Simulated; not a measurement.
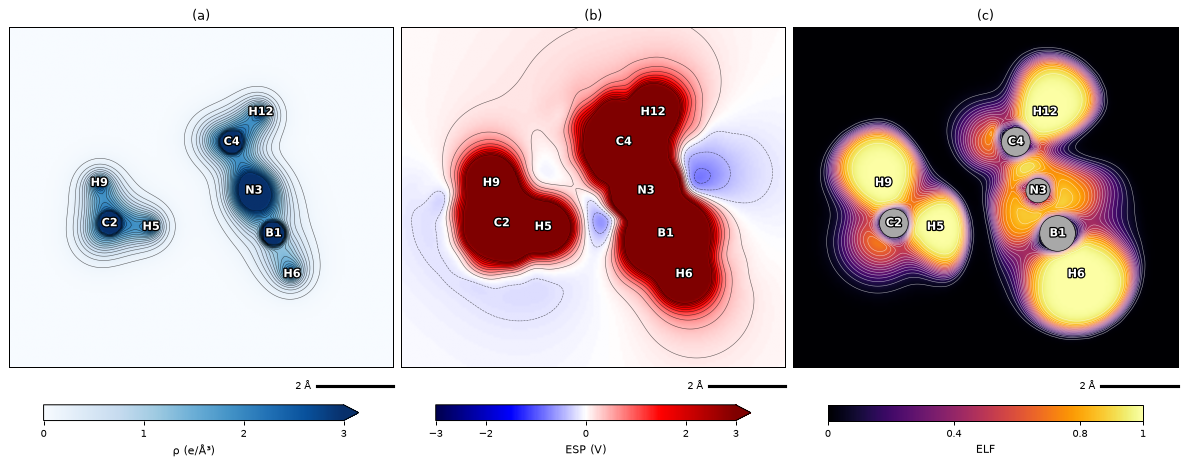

*CH4BN···CH4. (a) electron density; (b) molecular electrostatic potential; (c) ELF on the plane of atoms N3, C4 and H12. Grey discs cover the atomic cores in the ELF map.*

The product side of a reaction path; geometry: PBE0-D4/def2-TZVP.

Level of theory: RKS PBE0-D4/def2-TZVPP.

```xyz
12

B    -2.4132   -0.0644   -0.0121
C     1.6310   -1.3750    0.6159
N    -1.4985    0.7017   -0.3253
C    -0.4611    1.5742   -0.6820
H     0.5965   -1.0660    0.4683
H    -3.2809   -0.7932    0.2858
H     1.8296   -2.2751    0.0345
H     1.8034   -1.5808    1.6721
H     2.3002   -0.5791    0.2892
H     0.1587    1.8250    0.1844
H     0.1903    1.1243   -1.4377
H    -0.8560    2.5083   -1.0932
```

What do the fields say about this system?

The section cuts through B, C, N and H sites. N3···H5 (2.85 Å): the density falls to about 0.03 e/Å³ on the way; the ELF dips to about 0 between them (a non-bonded, intermolecular contact). B–N (1.23 Å): ρ at the midpoint is about 2.5 e/Å³; the ELF peaks at about 0.80 between the atoms; a polar covalent bond. C–N (1.40 Å): the density is about 2.1 e/Å³ at the midpoint; the ELF peaks at about 0.90 between the atoms; localised, covalent bonding. C–H (1.09 Å): ρ at the midpoint is about 2 e/Å³; the ELF climbs to about 1 towards the hydrogen, as it does in any bond to H; a covalent bond by its length. B–H (1.17 Å): ρ is about 1.3 e/Å³ halfway; the ELF climbs to about 1 towards the hydrogen; a covalent bond by its length. Outside the dense part of the complex the potential is most negative (−0.8 V) near N3.

The PBE0-D4/def2-TZVPP run behind this (12 atoms in its input) took 1.4 s of wall time on 4 threads of Intel Xeon 6975P-C. Command: `dft run in.yaml --threads 4 --pin off --events-out ev --progress --plain --max-ram 9574MiB`. The host was shared with other jobs. The program was a development build.
